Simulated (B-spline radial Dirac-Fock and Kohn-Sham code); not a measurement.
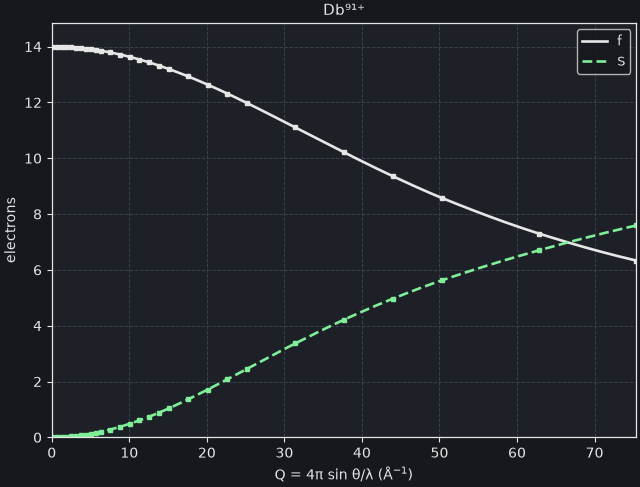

Fig. 1. The X-ray form factor f and the incoherent scattering function S against Q. Species: Db⁹¹⁺ in the configuration [Ne] 3s2 3p2. Computed with a radial B-spline solver: the spherical Dirac–Fock density (average of configuration), S by Waller and Hartree.

f starts at 14, the number of electrons, falls to half near Q = 66.7 Å⁻¹, and is 13.9 at Q = 6.28 Å⁻¹ and 13.4 at Q = 12.6 Å⁻¹. S rises from 0 to 0.195 at Q = 6.28 Å⁻¹ and tends to 14. The initial fall is set by Σ⟨r²⟩ = 0.0802 bohr².
